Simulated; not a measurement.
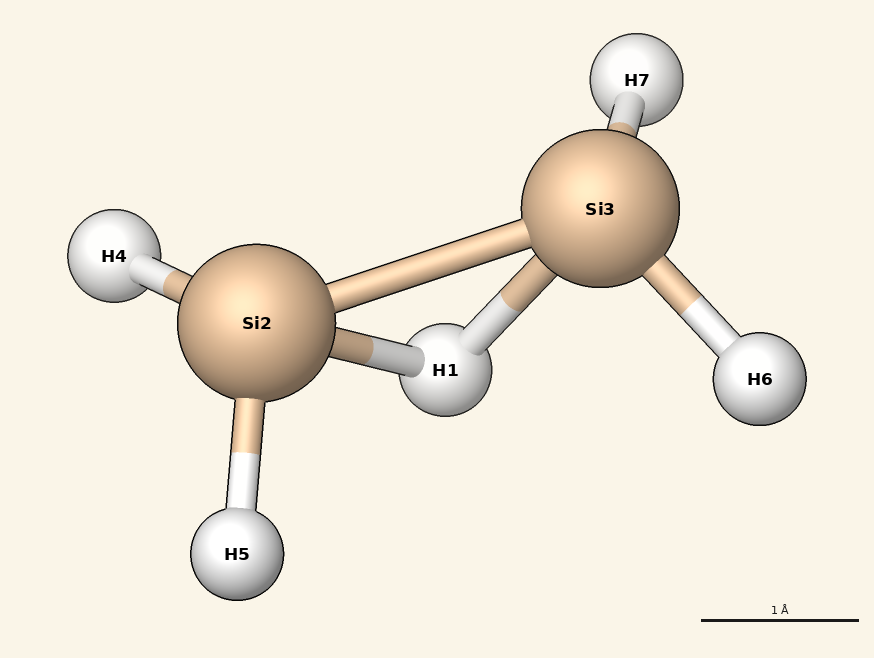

Orthographic view with a scale bar. State: neutral, doublet. The geometry was computed by a saddle-point search with PBE0-D4/def2-TZVP.

Write Cartesian coordinates in Å in the frame of the picture: x to the right, y up, z towards the viewer, origin at the mean of the atomic positions.

```xyz
7
Si2H5
H    0.06  -0.38  -0.60
Si  -1.14  -0.08   0.56
Si   1.05   0.65   0.32
H   -2.05   0.35  -0.54
H   -1.27  -1.56   0.77
H    2.07  -0.44   0.39
H    1.28   1.47  -0.91
```

The run behind this (7 atoms in its input) took 9 s of wall time on 2 threads of Arm Neoverse V1. The host was shared, so the time is rough. The program was a development build.
